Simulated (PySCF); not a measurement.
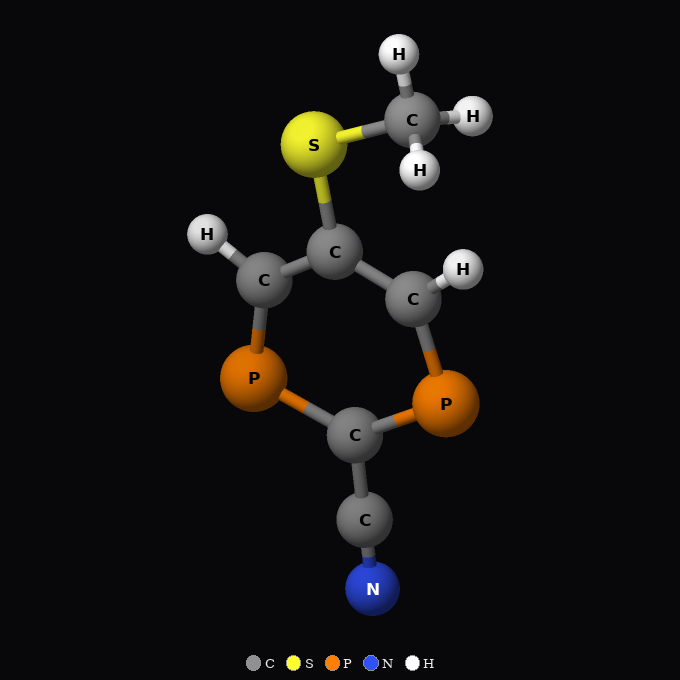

The computed structure is the end point of a GFN2-xTB optimisation. No frequency run is at hand to confirm it as a minimum. Properties computed with PBE0/pcSseg-1, gas phase (PySCF 2.14.0).

Predict the main results.

The species is C6H5NP2S (`CSc1cpc(C#N)pc1`).
- dipole moment: 6.95 D
- HOMO energy (Kohn–Sham orbital): −7.08 eV
- LUMO energy (Kohn–Sham orbital): −2.79 eV
- HOMO–LUMO gap: 4.28 eV

The geometry is semi-empirical. Around P such bond lengths and angles can be off by a tenth of an ångström or more and by several degrees, and values that hang on the shape move with them.

The PBE0/pcSseg-1 NMR shielding run behind this (15 atoms in its input) took 1.7 min of wall time on one thread (processor not recorded).
